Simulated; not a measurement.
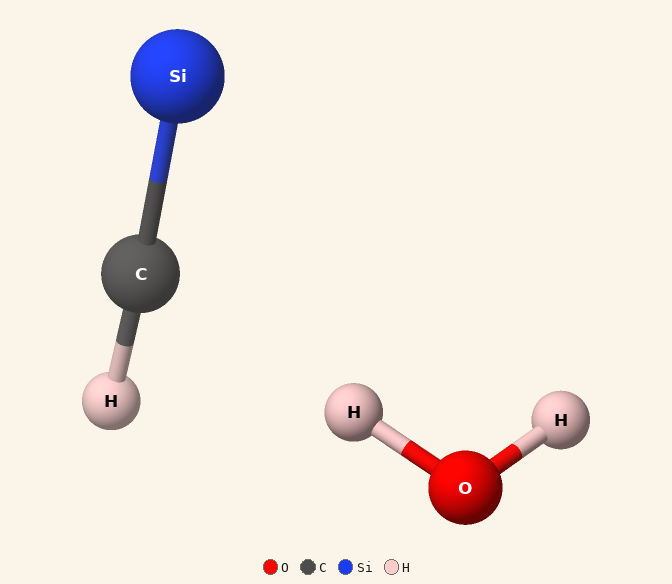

The species has charge −1 and is a spin singlet. Computed geometry: PBE0-D4/def2-TZVPD optimisation. No frequency run is at hand to confirm it as a minimum. Method: RHF-CCSD(T), frozen core/def2-TZVPPD.

Estimate the T1 diagnostic.

0.016.

The CCSD(T)/def2-TZVPPD run behind this (6 atoms in its input) took 26 s (wall time) on 2 threads of Arm Neoverse V1. The host was shared, so the time is rough. The program was a development build.
